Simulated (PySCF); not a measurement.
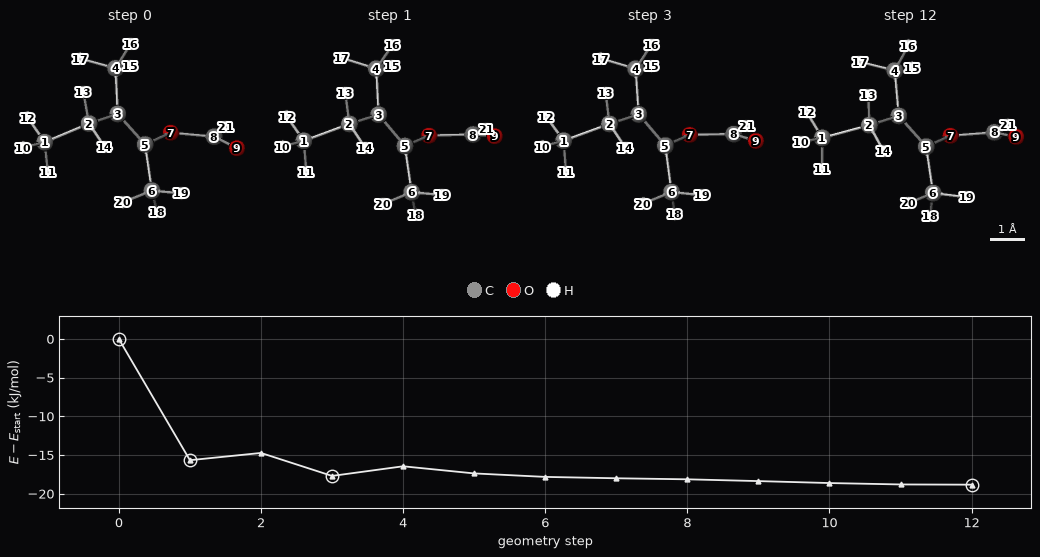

Frames of a relaxation of C7H12O2, marked on the history of the run. Style: ball-and-stick. Shown at a tilt.

The start comes from GFN2-xTB. Its atoms were then displaced at random by about 0.01 Å.

The calculation used PySCF, PBE0-D3(BJ)/def2-SVP geometry optimisation, gas phase. 

What happens along the run?

Answer. The largest move after the best rigid fit is that of O9, 0.36 Å. Largest moves by element: O 0.36 Å, H 0.30 Å, C 0.15 Å. Some distances before and after: C1–H11 1.055 → 1.101 Å, C4–H15 1.051 → 1.096 Å, C8–H21 1.086 → 1.110 Å, C6–H18 1.080 → 1.102 Å. Among the angles between lasting bonds that change: C3–C4–H17 108.2° → 110.6°, C2–C1–H12 109.1° → 111.6°, C1–C2–C3 110.8° → 113.1°. The energy falls by 18.8 kJ/mol in 12 geometry steps. The run took 2.7 min on 1 thread of INTEL(R) XEON(R) PLATINUM 8581C CPU @ 2.30GHz, on a shared host. From step 0 to 1: O9 moves most (0.38 Å), energy −15.7 kJ/mol. From step 1 to 3: O9 moves most (0.15 Å), energy −2.03 kJ/mol. From step 3 to 12: H19 moves most (0.23 Å), energy −1.13 kJ/mol.

| step | E − E(0), kJ/mol |
| --- | --- |
| 0 | 0.00 |
| 1 | -15.66 |
| 2 | -14.72 |
| 3 | -17.69 |
| 4 | -16.44 |
| 5 | -17.36 |
| 6 | -17.81 |
| 7 | -17.99 |
| 8 | -18.13 |
| 9 | -18.36 |
| 10 | -18.61 |
| 11 | -18.79 |
| 12 | -18.82 |

Hardware used: one thread of Intel Xeon Platinum 8581C. The machine was shared with other jobs.
